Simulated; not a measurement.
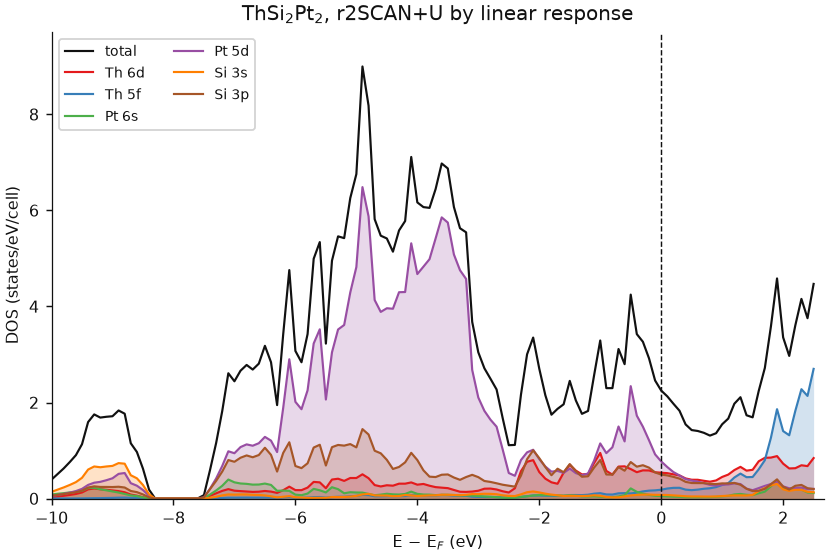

Density of states of ThSi2Pt2, space group I4/mmm (No. 139), 5 atoms in the cell, ThCr2Si2 type. DFT r2SCAN+U by linear response, scalar-relativistic, plane waves, PAW, no spin polarisation, 8×8×8 k mesh, 500 eV cutoff, Gaussian smearing of 0.05 eV. Energies are counted from the Fermi level. The partial curves are projected on Löwdin-orthogonalised atomic shells.

It is a metal. The density of states at the Fermi level is about 2.3 per eV and cell (mean within 0.25 eV), or 0.47 per atom. By projected weight, the states within 0.3 eV of the Fermi level are Pt 5d (40 %), Si 3p (25 %) and Th 6d (25 %). Over the range shown, the centre of the Pt 5d weight lies 4.0 eV below the Fermi level, and about 90 % of the shell is filled. The tallest peak in the window is at −4.9 eV; by projected weight it is Pt 5d (70 %) and Si 3p (15 %).

Spin-orbit coupling is left out, which matters for Th and Pt.

Run time: the run behind this (5 atoms in its input) needed 6 min (wall time) on 8 threads of Arm Neoverse V2, with a peak memory of 2.8 GiB. The host was shared, and the program was a development build.
